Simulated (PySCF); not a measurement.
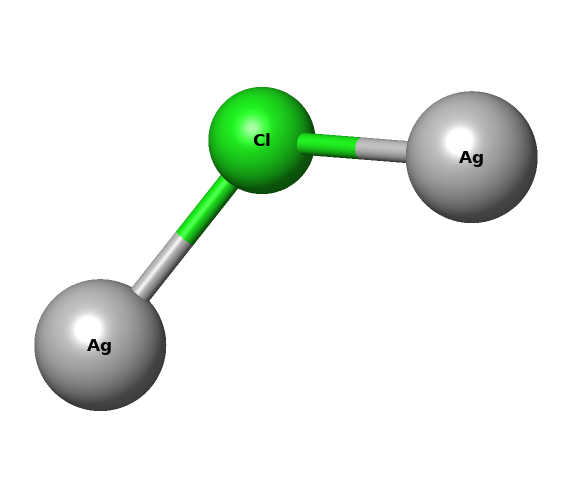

Rendered structure (ball-and-stick style). Every bond is drawn as one stick, whatever its order.

State: charge +1, singlet.

**Count the atoms of each element.**

Ag₂Cl⁺, 3 atoms: 2 silver and 1 chlorine.

**How many bonds of each kind are drawn?**

2 Ag–Cl. Sticks follow a distance rule.

**Give the symmetry (Schoenflies symbol).**

C2v.

More results for the same structure follow; atom numbers are the same in all pictures, views and colours differ. Computed geometry: PBE0/def2-TZVP with core potentials optimisation.

## Electronic properties

Method: RKS-based PBE0, Cl def2-TZVP, Ag def2-TZVP with ECP28; scalar-relativistic core potentials; density fitting (PySCF 2.14.0).

**Estimate the LUMO energy (Kohn–Sham orbital).**

−7.59 eV.

**What is the harmonic zero-point energy?**

3.3 kJ/mol.

**Give the HOMO energy (Kohn–Sham orbital) at this level.**

−12.89 eV.

**What is the mean static polarisability?**

46.0 bohr³.

## Vibrations

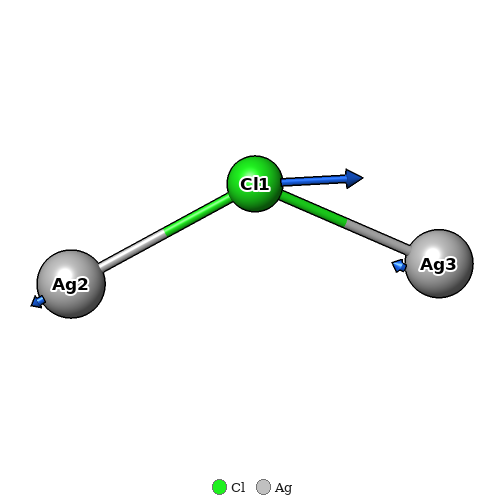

The arrows show one normal mode. Harmonic vibrations computed with RKS-based PBE0, Cl def2-TZVP, Ag def2-TZVP with ECP28; scalar-relativistic core potentials; density fitting (PySCF 2.14.0) at a stationary point of the same level.

**What kind of motion is it?**

Mostly out-of-phase stretching of 2 Ag–Cl bonds.

**Estimate its harmonic wavenumber.**

301 cm⁻¹, infrared intensity 38 km/mol; it is mode 3 of 3 counted from the lowest.

## Charges

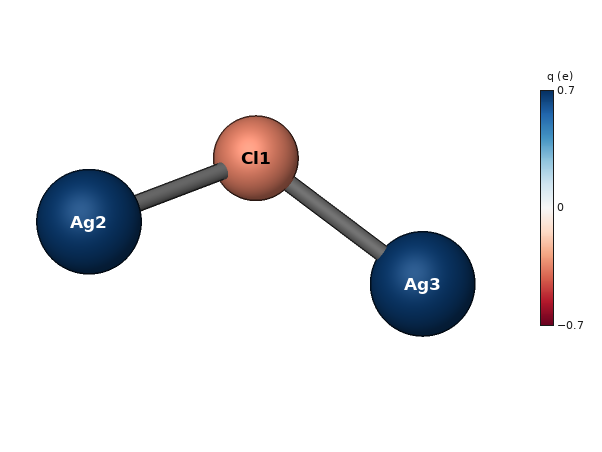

Atoms are coloured by their Mulliken charges. Properties computed with RKS-based PBE0, Cl def2-TZVP, Ag def2-TZVP with ECP28; scalar-relativistic core potentials; density fitting (PySCF 2.14.0).

Give the Mulliken charges atom by atom.

```
atom  value (e)
 Cl1      −0.35
 Ag2       0.68
 Ag3       0.68
```

Mulliken values depend strongly on the basis set and can even reverse the polarity of a bond. The search tried a few shapes and spins; others may lie lower.

The PySCF run behind this (3 atoms in its input) needed 29 s of wall time on 4 threads (processor not recorded).
